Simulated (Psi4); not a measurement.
## Property calculation of SnH3Cl

System: SnH3Cl.
Method: revPBE/def2-QZVP, RKS, core potentials def2 (Psi4 1.11).

The geometry comes from this level: GFN2-xTB.

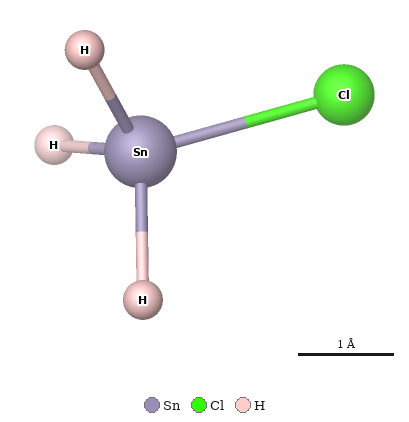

**Figure 1.** The input geometry (ball-and-stick view, seen at a tilt). Sticks mark near contacts.

Input (calc.py):
```python
import psi4

psi4.set_memory('1600 MB')
psi4.set_num_threads(1)
psi4.core.set_output_file('psi4.out', False)

geom = psi4.geometry("""
Sn    -0.00001890     0.00164406    -0.26939936
Cl     0.02186413    -0.03643392     4.04027225
H      2.99833396     0.02069250    -1.27571631
H     -1.51748787     2.60871022    -1.22278508
H     -1.50269132    -2.59459397    -1.27237150
units au
""")

psi4.set_options({
    'basis': 'def2-QZVP',
    'reference': 'rks',
    'scf_type': 'df',
    'guess': 'sadno',
    'maxiter': 60,
})

e, wfn = psi4.energy('revpbe', return_wfn=True)
psi4.oeprop(wfn, 'MULTIPOLE(3)', 'ESP_AT_NUCLEI', title='REVPBE')
print(f'total energy {e:.8f} hartree = {e * 27.211386:.5f} eV')
for k, v in sorted(psi4.core.scalar_variables().items()):
    print(f'{k:45s} {v:18.10f}')
```

Hardware: 1 thread of Intel Xeon @ 2.50GHz (Skylake/Cascade Lake), 12 GiB of memory available, shared host.

Launch command:
```bash
python calc.py
```

What the program printed:
```
=> Loading Basis Set <=

    Name: DEF2-QZVP
    Role: ORBITAL
    Keyword: BASIS

    !!!  WARNING: ECP capability is in beta. Please check occupations closely.  !!!

         ---------------------------------------------------------
                                   SCF
                              RKS Reference
                        1 Threads,   1525 MiB Core
         ---------------------------------------------------------

  ==> Geometry <==

    Molecular point group: c1
    Full point group: C1

    Geometry (in Bohr), charge = 0, multiplicity = 1:

       Center              X                  Y                   Z               Mass
    ------------   -----------------  -----------------  -----------------  -----------------
         SN          -0.004707353885     0.008242419309    -0.935551183155   119.902201630000
         CL           0.017175676115    -0.029835560691     3.374120426845    34.968852682000
         H            2.993645506115     0.027290859309    -1.941868133155     1.007825032230
         H           -1.522176323885     2.615308579309    -1.888936903155     1.007825032230
         H           -1.507379773885    -2.587995610691    -1.938523323155     1.007825032230

  Running in c1 symmetry.

  Rotational constants: A =      2.20498  B =      0.11403  C =      0.11403 [cm^-1]
  Rotational constants: A =  66103.52652  B =   3418.49496  C =   3418.40929 [MHz]
  Nuclear repulsion =  116.592648898002636

  Charge       = 0
  Multiplicity = 1
  Electrons    = 42
  Nalpha       = 21
  Nbeta        = 21

  ==> Algorithm <==

  SCF Algorithm Type is DF.
  DIIS enabled.
  MOM disabled.
  Fractional occupation disabled.
  Guess Type is SADNO.
  Energy threshold   = 1.00e-06
  Density threshold  = 1.00e-06
  Integral threshold = 1.00e-12

  ==> Primary Basis <==

  Basis Set: DEF2-QZVP
    Blend: DEF2-QZVP
    Number of shells: 74
    Number of basis functions: 242
    Number of Cartesian functions: 295
    Spherical Harmonics?: true
    Max angular momentum: 4

  Core potential: DEF2-QZVP
    Number of shells: 4
    Number of ECP primitives: 18
    Number of ECP core electrons: 28
    Max angular momentum: 3

  ==> DFT Potential <==

   => LibXC <=

    Version 7.1.2

   => Composite Functional: REVPBE <=

    revPBE GGA Exchange-Correlation Functional

    Deriv               =              1
    GGA                 =           TRUE
    Meta                =          FALSE

    Exchange Hybrid     =          FALSE
    MP2 Hybrid          =          FALSE

   => Exchange Functionals <=

    1.0000   XC_GGA_X_PBE_R

   => Correlation Functionals <=

    1.0000     XC_GGA_C_PBE

   => LibXC Density Thresholds  <==

    XC_GGA_C_PBE:  1.00E-12
    XC_GGA_X_PBE_R:  1.00E-15

   => Molecular Quadrature <=

    Radial Scheme          =       TREUTLER
    Pruning Scheme         =           NONE
    Nuclear Scheme         =       TREUTLER

    Blocking Scheme        =         OCTREE
    BS radius alpha        =              1
    Pruning alpha          =              1
    Radial Points          =             75
    Spherical Points       =            302
    Total Points           =         109452
    Total Blocks           =            893
    Max Points             =            256
    Max Functions          =            240
    Weights Tolerance      =       1.00E-15

   => Loading Basis Set <=

    Name: (DEF2-QZVP AUX)
    Role: JKFIT
    Keyword: DF_BASIS_SCF

  ==> Integral Setup <==

  DFHelper Memory: AOs need 0.185 GiB; user supplied 0.560 GiB.
  SCF_SUBTYPE=INCORE selected. In-core MEM_DF algorithm will be used.
  Using in-core AOs.

  ==> MemDFJK: Density-Fitted J/K Matrices <==

    J tasked:                   Yes
    K tasked:                    No
    wK tasked:                   No
    Memory [MiB]:               573
    Algorithm:                 Core
    Schwarz Cutoff:           1E-12
    Mask sparsity (%):       3.3946
    Fitting Condition:        1E-10

   => Auxiliary Basis Set <=

  Basis Set: (DEF2-QZVP AUX)
    Blend: DEF2-UNIVERSAL-JKFIT
    Number of shells: 102
    Number of basis functions: 400
    Number of Cartesian functions: 524
    Spherical Harmonics?: true
    Max angular momentum: 5

  Cached 100.0% of DFT collocation blocks in 0.558 [GiB].

  Minimum eigenvalue in the overlap matrix is 2.6819110149E-04.
  Reciprocal condition number of the overlap matrix is 3.9437905254E-05.
    Using symmetric orthogonalization.

  ==> Pre-Iterations <==

   -------------------------------------------------------
    Irrep   Nso     Nmo     Nalpha   Nbeta   Ndocc  Nsocc
   -------------------------------------------------------
     A        242     242      21      21      21       0
   -------------------------------------------------------
    Total     242     242      21      21      21       0
   -------------------------------------------------------

  ==> Iterations <==

                           Total Energy        Delta E     RMS |[F,P]|

   @DF-RKS iter   1:  -675.62783191152494   -6.75628e+02   8.12340e-03 ADIIS/DIIS
   @DF-RKS iter   2:  -675.43912899847714    1.88703e-01   5.47746e-03 ADIIS/DIIS
   @DF-RKS iter   3:  -675.95678326326015   -5.17654e-01   3.80337e-03 ADIIS/DIIS
   @DF-RKS iter   4:  -676.30510679406564   -3.48324e-01   5.07249e-04 ADIIS/DIIS
   @DF-RKS iter   5:  -676.30870052322746   -3.59373e-03   2.51045e-04 ADIIS/DIIS
   @DF-RKS iter   6:  -676.30975490651542   -1.05438e-03   6.64039e-05 DIIS
   @DF-RKS iter   7:  -676.30992844736204   -1.73541e-04   1.21249e-05 DIIS
   @DF-RKS iter   8:  -676.30993113746672   -2.69010e-06   4.47781e-06 DIIS
   @DF-RKS iter   9:  -676.30993156923046   -4.31764e-07   3.70256e-07 DIIS
  Energy and wave function converged.

  ==> Post-Iterations <==

   Electrons on quadrature grid:
      Ntotal   =   42.0000002959 ; deviation = 2.959e-07

    Orbital Energies [Eh]
    ---------------------

    Doubly Occupied:

       1A   -100.668712     2A     -9.167374     3A     -6.983079
       4A     -6.976517     5A     -6.976516     6A     -4.915289
       7A     -3.298219     8A     -3.294215     9A     -3.294213
      10A     -0.965969    11A     -0.960837    12A     -0.960833
      13A     -0.956141    14A     -0.956138    15A     -0.731000
      16A     -0.486044    17A     -0.329906    18A     -0.321674
      19A     -0.321562    20A     -0.270821    21A     -0.270763

    Virtual:

      22A     -0.057846    23A     -0.020282    24A      0.004764
      25A      0.004960    26A      0.036793    27A      0.036814
      28A      0.045966    29A      0.063790    30A      0.100747
      31A      0.100863    32A      0.133415    33A      0.167475
      34A      0.167544    35A      0.210321    36A      0.210430
      37A      0.217532    38A      0.236435    39A      0.236601
      40A      0.241012    41A      0.308884    42A      0.310834
      43A      0.310858    44A      0.354764    45A      0.357960
      46A      0.357977    47A      0.395823    48A      0.396022
      49A      0.437359    50A      0.482898    51A      0.482947
      52A      0.496878    53A      0.521323    54A      0.521445
      55A      0.527414    56A      0.583994    57A      0.584130
      58A      0.584219    59A      0.666951    60A      0.701277
      61A      0.701419    62A      0.724807    63A      0.757529
      64A      0.785893    65A      0.786281    66A      0.794048
      67A      0.794084    68A      0.835264    69A      0.951496
      70A      1.029766    71A      1.030013    72A      1.051520
      73A      1.051556    74A      1.077955    75A      1.110216
      76A      1.110328    77A      1.142754    78A      1.142908
      79A      1.144700    80A      1.169190    81A      1.169222
      82A      1.175706    83A      1.184585    84A      1.184640
      85A      1.222486    86A      1.244095    87A      1.254296
      88A      1.254393    89A      1.296462    90A      1.318636
      91A      1.318878    92A      1.321715    93A      1.445571
      94A      1.497519    95A      1.497614    96A      1.537762
      97A      1.542814    98A      1.543523    99A      1.630237
     100A      1.648700   101A      1.648924   102A      1.675204
     103A      1.675427   104A      1.714841   105A      1.734844
     106A      1.734934   107A      1.862929   108A      1.863118
     109A      1.869149   110A      1.908369   111A      1.991084
     112A      2.060544   113A      2.069619   114A      2.069834
     115A      2.102739   116A      2.102869   117A      2.164155
     118A      2.238296   119A      2.239017   120A      2.240377
     121A      2.317523   122A      2.369775   123A      2.370024
     124A      2.467271   125A      2.517659   126A      2.520850
     127A      2.521138   128A      2.536620   129A      2.599435
     130A      2.599610   131A      2.619247   132A      2.641975
     133A      2.642106   134A      2.738405   135A      2.738560
     136A      2.778823   137A      3.029623   138A      3.030143
     139A      3.036397   140A      3.124115   141A      3.124494
     142A      3.177795   143A      3.177958   144A      3.210384
     145A      3.293361   146A      3.293737   147A      3.347525
     148A      3.347543   149A      3.470059   150A      3.478923
     151A      3.501935   152A      3.502444   153A      3.511578
     154A      3.528671   155A      3.561862   156A      3.589170
     157A      3.589211   158A      3.747866   159A      3.747905
     160A      3.838606   161A      3.843957   162A      3.843974
     163A      3.865542   164A      3.945781   165A      3.977350
     166A      3.977756   167A      4.253173   168A      4.365147
     169A      4.365212   170A      4.857722   171A      5.501446
     172A      5.501818   173A      5.662753   174A      5.671741
     175A      5.699714   176A      5.699823   177A      5.709802
     178A      5.709825   179A      5.779479   180A      5.843250
     181A      5.849026   182A      5.849205   183A      5.852552
     184A      5.923901   185A      5.924444   186A      6.032000
     187A      6.065941   188A      6.066129   189A      6.115383
     190A      6.115530   191A      6.230821   192A      6.230936
     193A      6.273756   194A      6.300271   195A      7.543744
     196A      7.544267   197A      7.571476   198A      7.585679
     199A      7.638705   200A      7.638840   201A      7.835947
     202A      7.862184   203A      7.862735   204A      7.921986
     205A      7.934115   206A      7.934680   207A      8.053991
     208A      8.054279   209A      8.305792   210A      8.341732
     211A      8.342236   212A      8.377528   213A      8.377628
     214A      8.382828   215A      8.395481   216A      8.417253
     217A      8.736292   218A      8.736749   219A      8.791200
     220A      9.160099   221A      9.160363   222A      9.186733
     223A      9.186767   224A      9.194066   225A      9.383681
     226A      9.684271   227A     10.486043   228A     10.486133
     229A     10.588461   230A     10.588505   231A     10.788758
     232A     12.490474   233A     28.497393   234A     34.632597
     235A     34.662358   236A     34.662666   237A     41.365611
     238A     41.365613   239A     41.422846   240A     72.697476
     241A     97.783078   242A    524.132826

    Final Occupation by Irrep:
              A
    DOCC [    21 ]
    NA   [    21 ]
    NB   [    21 ]

  @DF-RKS Final Energy:  -676.30993156923046

   => Energetics <=

    Nuclear Repulsion Energy =            116.5926488980026363
    One-Electron Energy =               -1246.0985570465888941
    Two-Electron Energy =                 500.5910142968193099
    DFT Exchange-Correlation Energy =     -47.3950377174635022
    Empirical Dispersion Energy =           0.0000000000000000
    VV10 Nonlocal Energy =                  0.0000000000000000
    Total Energy =                       -676.3099315692304572

Computation Completed

Properties will be evaluated at   0.000000,   0.000000,   0.000000 [a0]

Properties computed using the SCF density matrix

 Multipole Moments:

 ------------------------------------------------------------------------------------
     Multipole            Electronic (a.u.)      Nuclear  (a.u.)        Total (a.u.)
 ------------------------------------------------------------------------------------

 L = 1.  Multiply by 2.5417464519 to convert [e a0] to [Debye]
 Dipole X            :         -0.1549732            0.1525141           -0.0024590
 Dipole Y            :          0.2772328           -0.2712675            0.0059653
 Dipole Z            :        -31.7757617           31.0085929           -0.7671688
 Magnitude           :                                                    0.7671959

 ------------------------------------------------------------------------------------

	total time  =         15 seconds =       0.25 minutes

Properties will be evaluated at   0.000000,   0.000000,   0.000000 [a0]

Properties computed using the REVPBE density matrix

 Multipole Moments:

 ------------------------------------------------------------------------------------
     Multipole            Electronic (a.u.)      Nuclear  (a.u.)        Total (a.u.)
 ------------------------------------------------------------------------------------

 L = 1.  Multiply by 2.5417464519 to convert [e a0] to [Debye]
 Dipole X            :         -0.1549732            0.1525141           -0.0024590
 Dipole Y            :          0.2772328           -0.2712675            0.0059653
 Dipole Z            :        -31.7757617           31.0085929           -0.7671688
 Magnitude           :                                                    0.7671959

 L = 2.  Multiply by 1.3450342976 to convert [e a0^2] to [Debye ang]
 Quadrupole XX       :        -43.1219354           13.5566305          -29.5653049
 Quadrupole XY       :          0.0083976           -0.0077346            0.0006630
 Quadrupole XZ       :         -1.0738187            1.0662060           -0.0076127
 Quadrupole YY       :        -43.1220980           13.5549324          -29.5671656
 Quadrupole YZ       :          1.8684147           -1.8572740            0.0111407
 Quadrupole ZZ       :       -254.5981255          223.8921466          -30.7059789
 Traceless XX        :         70.4921176          -70.1112727            0.3808449
 Traceless YY        :         70.4919550          -70.1129708            0.3789842
 Traceless ZZ        :       -140.9840725          140.2242435           -0.7598291

 L = 3.  Multiply by 0.7117614979 to convert [e a0^3] to [Debye ang^2]
 Octupole XXX        :        -22.0748572           19.8769026           -2.1979546
 Octupole XXY        :         -0.3538483            0.4237294            0.0698812
 Octupole XXZ        :         15.5711661          -26.1677954          -10.5966293
 Octupole XYY        :         22.5266241          -20.5049680            2.0216561
 Octupole XYZ        :          0.2482153           -0.2298189            0.0183964
 Octupole XZZ        :         -3.5247460            3.4263338           -0.0984123
 Octupole YYY        :         -0.2719693            0.5541974            0.2822281
 Octupole YYZ        :         15.2389900          -25.8554981          -10.6165081
 Octupole YZZ        :          6.0785664           -5.9064638            0.1721026
 Octupole ZZZ        :       -654.4491903          613.6645458          -40.7846445

 ------------------------------------------------------------------------------------

 Electrostatic potentials at the nuclear coordinates:
 ---------------------------------------------
   Center     Electrostatic Potential (a.u.)
 ---------------------------------------------
    1 SN           -22.443666665829
    2 CL           -64.435054168739
    3  H            -1.076628721778
    4  H            -1.076864275384
    5  H            -1.076754637003
 ---------------------------------------------
```

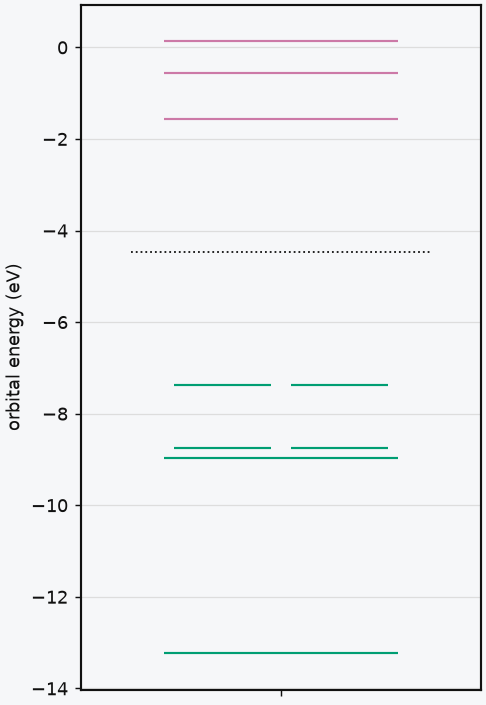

**Figure 2.** Orbital energies near the frontier; the dotted line parts filled from empty levels, and levels within 0.02 eV of each other stand side by side. Highest filled −7.37 eV, lowest empty −1.57 eV, 5.80 eV apart.

Results in brief:

- outcome: converged
- total energy: −676.309932 hartree
- basis functions: 242
- HOMO: −7.37 eV
- LUMO: −1.57 eV
- dipole moment: 1.95 D
- wall time: 17 s
- peak memory: 0.98 GiB

Notes:

Settings chosen away from the usual ones: guess set to sadno.
